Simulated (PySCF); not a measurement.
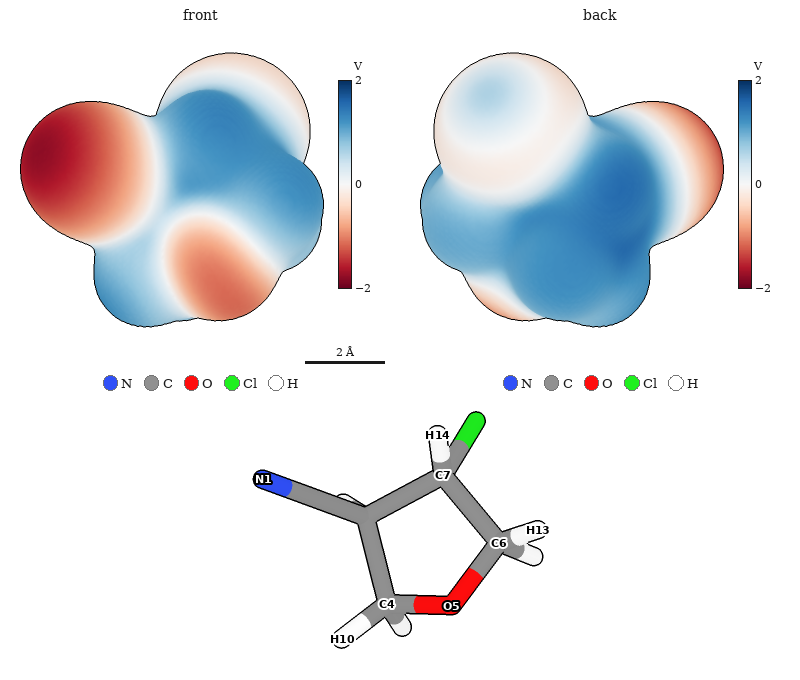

Figure 1: C5H6ClNO. The molecular electrostatic potential painted on the density surface at 0.002 e/bohr³, seen from the front and from behind; the colour scale runs from red (negative) to blue (positive). The bare structure is drawn below in the same view.

Geometry: GFN2-xTB.

Method: PBE0/pcSseg-1, SCF density, gas phase, non-relativistic (PySCF 2.14.0).

```xyz
14

N    -1.6109    2.5232    0.8057
C    -1.0772    1.7024    0.2171
C    -0.4018    0.6566   -0.5128
C    -1.1130   -0.7051   -0.3119
O    -0.4580   -1.3103    0.7727
C     0.9117   -1.0447    0.6097
C     1.0026    0.3996    0.0771
Cl    2.2806    0.5572   -1.1519
H    -0.3557    0.9389   -1.5674
H    -2.1690   -0.6073   -0.0584
H    -1.0057   -1.3140   -1.2210
H     1.3568   -1.7328   -0.1234
H     1.3992   -1.1781    1.5749
H     1.2397    1.1140    0.8674
```

> Which sites attract a positive test charge, and which a negative one?

A positive charge is drawn to the negative regions and a negative charge to the positive ones. The most negative region (about −1.7 V) lies over N1, the most positive (about +1.5 V) over C3, C4 and H9. Cl8 shows a σ-hole: about +0.6 V at the tip opposite its bond, against about −0.1 V on its flanks. N1 is a likely acceptor of a hydrogen bond.

> What dipole moment does the calculation give?

Its dipole moment is 3.05 D.

Run time: the PBE0/pcSseg-1 NMR shielding run behind this (14 atoms in its input) took 29 s (wall time) on one thread of Arm Neoverse V1, with a peak memory of 0.78 GiB. The host was shared with other jobs.
